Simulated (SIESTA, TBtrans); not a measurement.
# Green-function transport: 5 atomic layers of AlAs(001), As-terminated, between Pt(100) leads (relaxed at zero bias, lead layers held), part 3 of 3

Aim: how much does the transmission of 5 atomic layers of AlAs(001), As-terminated, between Pt(100) leads (relaxed at zero bias, lead layers held) hang on the level of theory, and what does each level cost? The current runs along the third cell vector; the first and last atoms are layers of the leads.

SIESTA 5.4.2 and TBtrans 5.4.2; PBE, numerical atomic orbitals (DZP), PseudoDojo norm-conserving files converted to PSML; other levels are named step by step (the session's first sound run).

So far, conductance (G₀): step 5 (transmission at zero bias, case PBE, DZP, periodic) 0.379. Also open channels of the lead: step 5 4.12.

### Step 6. Self-consistent junction, 0 V, case basis SZP

This step: PBE, numerical atomic orbitals (SZP), PseudoDojo norm-conserving files converted to PSML; periodic run of the junction (SIESTA 5.4.2).

Changed here: basis SZP. A smaller basis is cheaper as a rule and a larger one more complete; the conductance shows what that is worth. The electrode was run again at this level first.

File DEV.fdf:

```
SystemLabel DEV
NumberOfAtoms 31
NumberOfSpecies 3
%block ChemicalSpeciesLabel
  1 78 Pt
  2 33 As
  3 13 Al
%endblock ChemicalSpeciesLabel
LatticeConstant 1.0 Ang
%block LatticeVectors
  3.970000 0.000000 0.000000
  0.000000 3.970000 0.000000
  0.000000 0.000000 33.104624
%endblock LatticeVectors
AtomicCoordinatesFormat Ang
%block AtomicCoordinatesAndAtomicSpecies
  0.000000 0.000000 0.992500 1
  1.985000 1.985000 0.992500 1
  1.985000 0.000000 2.977500 1
  0.000000 1.985000 2.977500 1
  0.000000 0.000000 4.962500 1
  1.985000 1.985000 4.962500 1
  1.985000 0.000000 6.947500 1
  0.000000 1.985000 6.947500 1
  -0.000000 0.000000 8.959537 1
  1.985000 1.985000 8.894460 1
  1.985000 -0.000000 10.869157 1
  0.000000 1.985000 11.017203 1
  0.000000 0.000000 12.600511 2
  1.985000 0.000000 14.094798 3
  1.985000 1.985000 15.561462 2
  0.000000 1.985000 17.025874 3
  0.000000 -0.000000 18.521122 2
  1.985000 -0.000000 20.104056 1
  -0.000000 1.985000 20.252496 1
  -0.000000 0.000000 22.164261 1
  1.985000 1.985000 22.227166 1
  1.985000 0.000000 24.192618 1
  0.000000 1.985000 24.170971 1
  0.000000 0.000000 26.157124 1
  1.985000 1.985000 26.157124 1
  1.985000 0.000000 28.142124 1
  0.000000 1.985000 28.142124 1
  0.000000 0.000000 30.127124 1
  1.985000 1.985000 30.127124 1
  1.985000 0.000000 32.112124 1
  0.000000 1.985000 32.112124 1
%endblock AtomicCoordinatesAndAtomicSpecies
XC.Functional GGA
XC.Authors PBE
PAO.BasisSize SZP
PAO.EnergyShift 0.01 Ry
PAO.SplitNorm 0.15
Mesh.Cutoff 300 Ry
ElectronicTemperature 300 K
Spin non-polarized
MaxSCFIterations 200
SCF.MustConverge true
SCF.DM.Tolerance 0.0001
SCF.H.Tolerance 0.001 eV
SCF.Mixer.Method Pulay
SCF.Mixer.Weight 0.05
SCF.Mixer.History 10
WriteMullikenPop 1
%block kgrid.MonkhorstPack
  8 0 0 0.0
  0 8 0 0.0
  0 0 2 0.0
%endblock kgrid.MonkhorstPack
%block TS.Elecs
  Left
  Right
%endblock TS.Elecs
%block TS.Elec.Left
  HS ELEC.TSHS
  DM-init bulk
  chemical-potential Left
  semi-inf-direction -A3
  electrode-position 1
  bulk true
  Eta 0.0001 eV
  Out-of-core true
  tbt.Out-of-core false
%endblock TS.Elec.Left
%block TS.Elec.Right
  HS ELEC.TSHS
  DM-init bulk
  chemical-potential Right
  semi-inf-direction +A3
  electrode-position end -1
  bulk true
  Eta 0.0001 eV
  Out-of-core true
  tbt.Out-of-core false
%endblock TS.Elec.Right
%block TS.ChemPots
  Left
  Right
%endblock TS.ChemPots
%block TS.ChemPot.Left
  mu V/2
  contour.eq
    begin
      C-Left
      T-Left
    end
%endblock TS.ChemPot.Left
%block TS.Contour.C-Left
  part circle
  from -120.0 eV + V/2 to -10 kT + V/2
  points 40
  method g-legendre
%endblock TS.Contour.C-Left
%block TS.Contour.T-Left
  part tail
  from prev to inf
  points 10
  method g-fermi
%endblock TS.Contour.T-Left
%block TS.ChemPot.Right
  mu -V/2
  contour.eq
    begin
      C-Right
      T-Right
    end
%endblock TS.ChemPot.Right
%block TS.Contour.C-Right
  part circle
  from -120.0 eV - V/2 to -10 kT - V/2
  points 40
  method g-legendre
%endblock TS.Contour.C-Right
%block TS.Contour.T-Right
  part tail
  from prev to inf
  points 10
  method g-fermi
%endblock TS.Contour.T-Right
TS.Elecs.Neglect.Principal true
TS.Contours.Eq.Pole 2.5 eV
%block TS.Contours.nEq
  neq
%endblock TS.Contours.nEq
%block TS.Contour.nEq.neq
  part line
  from -|V|/2 - 5 kT to |V|/2 + 5 kT
  delta 0.02 eV
  method mid-rule
%endblock TS.Contour.nEq.neq
Diag.ParallelOverK true
SaveElectrostaticPotential true
DM.UseSaveDM true
SolutionMethod diagon
TS.HS.Save true
```

On the command line:

```
$ OMP_NUM_THREADS=1 mpirun -n 4 siesta DEV.fdf > szp.scf0.out
```

What it wrote:

```text
[...]
initatomlists: Number of atoms, orbitals, and projectors:     31   398   922
siesta: k-grid: Number of k-points = 77
Attempting to read DM from file... Failed...
InitMesh: MESH = 48 x 48 x 360 = 829440
[...]
iscf     Eharris(eV)        E_KS(eV)     FreeEng(eV)     dDmax    Ef(eV) dHmax(eV)
[...]
scf:   31  -101140.403445  -101140.403445  -101140.515817  0.000022 -2.513124  0.002267
   scf:   32  -101140.403445  -101140.403445  -101140.515818  0.000028 -2.513186  0.001392
   scf:   33  -101140.403444  -101140.403445  -101140.515818  0.000018 -2.513186  0.001373
   scf:   34  -101140.403444  -101140.403444  -101140.515818  0.000011 -2.513198  0.000960
[...]
SCF Convergence by DM+H criterion
max |DM_out - DM_in|         :     0.0000108211
max |H_out - H_in|      (eV) :     0.0009596947
SCF cycle converged after 34 iterations
siesta:         Total = -101140.403444
siesta:         Fermi =      -2.513198
Job completed
```

It took 7.2 min on 4 MPI ranks of Arm Neoverse N1, shared host; peak memory 1.2 GiB.

Numbers from this step:

```
free energy  : -101140.5158 eV
Fermi energy : -2.513 eV
orbitals     : 398
lead step    : 0.001302 eV
```

Counted from each run's Fermi level, the end layer's on-site energies lie 0.0013 eV from those of the bulk electrode, a small step on average. The largest force on an atom between the electrode layers is 0.36 eV/Å.

### Step 7. T(E) at 0 V, case basis SZP

This step: PBE, numerical atomic orbitals (SZP), PseudoDojo norm-conserving files converted to PSML; Hamiltonian of the periodic cell between leads' self-energies (TBtrans 5.4.2).

File TBT.fdf:

```
TS.Voltage 0 eV
TBT.HS DEV.TSHS
%block TBT.k
  14 0 0 0.0
  0 14 0 0.0
  0 0 1 0.0
%endblock TBT.k
%block TBT.Contour.line
  from -1.02 eV to 1.02 eV
  delta 0.04 eV
  method mid-rule
%endblock TBT.Contour.line
TBT.T.Bulk true
TBT.DOS.Gf true
TBT.T.Eig 0
TBT.Elecs.Eta 0.0001 eV
%include DEV.fdf
```

On the command line:

```
$ OMP_NUM_THREADS=1 mpirun -n 4 tbtrans TBT.fdf > szp.tbt0.out
```

What it wrote:

```text
[set-up: chosen lines alone; mixer, timer, moment and ruler lines and repeats of a warning are left out throughout]
                           *  WELCOME TO TBtrans  *
reinit: Reading from file TBT.fdf
reinit: System Label: DEV
tbt: Number of transport k-points = 100
tbt: Electronic temperature (reference)             =  300.0000 K
tbt: No applied bias
tbt:           >> Electrodes <<
tbt: >> Left
tbt:   Chemical shift                               =    0.000000 eV
tbt:   Electronic temperature                       =  300.000000 K
[...]
tbt:   Electronic temperature                       =  300.000000 K
tbt:   Electrode self-energy imaginary Eta          =  0.1000E-03 eV
ts:              >> TBtrans contour <<
 Left principal cell is perfect!
 Right principal cell is perfect!
Region (15): [A]-device
  [ 9 -- 23 ]
  [ 1 -- 8 ]
  [ 9 -- 14 ]
  [ 24 -- 31 ]
  [ 17 -- 23 ]
Region (3): [TRI] device region
tbt: [memory] sum of electrode and sparse: 7.556 MB
tbt: Estimated file size of DEV.TBT.nc: 7.810 MB
[...]
Currents (ensure entire Fermi function window):
Left -> Right, V [V] / I [A]:  0.00000     V /  0.00000     A
Left -> Right, V [V] / P [W]:  0.00000     V /  0.00000     W
```

Wall time 4.5 min (4 MPI ranks); peak memory 0.2 GiB.

Numbers from this step:

| Quantity | Value |
| --- | --- |
| transmission at the Fermi level | 0.3643 |
| open channels of the lead | 4.175 |
| conductance | 0.3683 G₀ |
| conductance per area | 1.81e14 S/m² |

One spin. Table of transmission by energy, zero at the Fermi level:

```tsv
energy (eV)	transmission
-1.000	0.183
-0.840	0.205
-0.680	0.285
-0.520	0.345
-0.400	0.350
-0.240	0.392
-0.160	0.412
-0.080	0.394
0.000	0.364
0.080	0.389
0.240	0.381
0.280	0.406
0.400	0.331
0.520	0.358
0.680	0.326
0.840	0.339
1.000	0.430
```

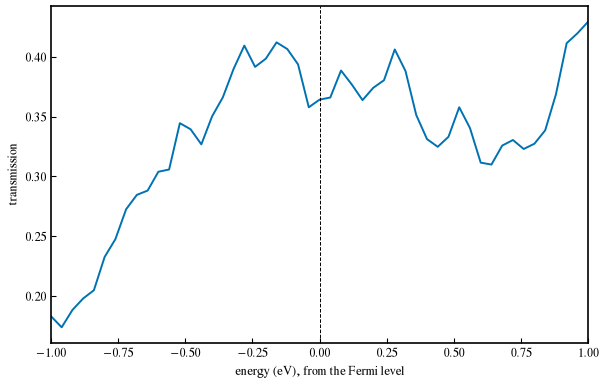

Transmission against energy.

The conductance is 0.368 G0, 2.8 % under that of the case PBE, DZP, periodic. Per area that is a resistance of 0.00552 Ω µm², or 5.03 fΩ m² once the contact resistance of the lead's 4.110 channels (thermal mean) is taken off.

### Step 8. The ladder of levels

This step: transmission of one junction over levels of basis, functional and code, with cost (SIESTA post-processed).

The levels are set side by side. They share one geometry, unless a row names other leads, so they differ by the settings that each row names.

Times from shared hosts. Ladder, by row:

```tsv
level	program	T at E_F, sum over listed spins	conductance (G0)	r.m.s. of T(E) from the first row	core-minutes, all zero-bias steps
PBE, DZP, periodic	TBtrans	0.3738	0.3789	0	129.8
basis SZP	TBtrans	0.3643	0.3683	0.01525	48.33
```

1e-10 stands for smaller values and for energies where a level's lead has no channel. The transmission by energy, zero at the Fermi level:

```tsv
energy (eV)	PBE, DZP, periodic	basis SZP
-1.000	0.167	0.183
-0.880	0.183	0.198
-0.760	0.241	0.248
-0.640	0.273	0.288
-0.520	0.325	0.345
-0.400	0.341	0.350
-0.280	0.402	0.409
-0.160	0.411	0.412
-0.040	0.362	0.358
0.000	0.374	0.364
0.040	0.389	0.366
0.160	0.380	0.364
0.280	0.422	0.406
0.400	0.346	0.331
0.520	0.362	0.358
0.640	0.332	0.310
0.760	0.339	0.323
0.880	0.397	0.369
1.000	0.452	0.430
```

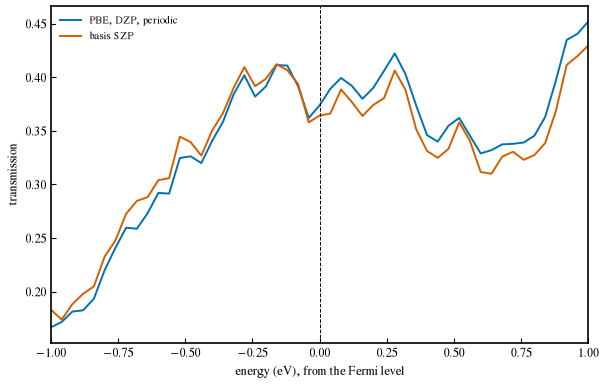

Transmission against energy.

### Step 9. What came out

| Item | Value |
| --- | --- |
| conductance, PBE, DZP, periodic | 0.379 G₀ |
| conductance, basis SZP | 0.368 G₀ |
| largest force component left on a free atom in the relaxation shown, at its settings | 0.0974 eV/Å |

The conductance is 0.379 G0 by PBE, DZP, periodic and spans 0.368 (basis SZP) to 0.379 G0 (PBE, DZP, periodic) over the 2 levels of the ladder counted here; side tests aren't counted. So the choice hardly matters here. In the case PBE, DZP, periodic the junction passes 9.2 % of what the lead's channels allow. Among rungs that give a conductance the cost spans 48 to 130 core-minutes on shared hosts, where costs within about 30 % count as alike and the number of cycles enters too; among the ladder's rungs the cheapest within 10 % of the conductance by PBE, DZP, periodic is basis SZP, a match at the Fermi level that need not hold over the whole curve. The transverse mesh and the energy step were not refined, so the conductance is not shown to be converged. The barrier is strained to the lead's lattice, with one termination and registry; semilocal functionals give it too small a gap. Spin-orbit coupling is left out. Of the session's 8 records, 1 is not shown: repeated electrode runs and relaxations, cycles of the same form as earlier ones, some side tests of settings, or summaries that rest on unsound runs.

[Logs are printed without paths, hosts, clocks, repeated set-up lines and the standing remarks that a program may print on its own settings, such as how far it seeks lower states.]

[Hosts, paths, dates, database ids (printed as entryN), source tags and the programs' standing remarks are cut or masked in the printed files.]

[The hand estimate by Mott's formula is printed only where it lies within 25 % of the full integral.]
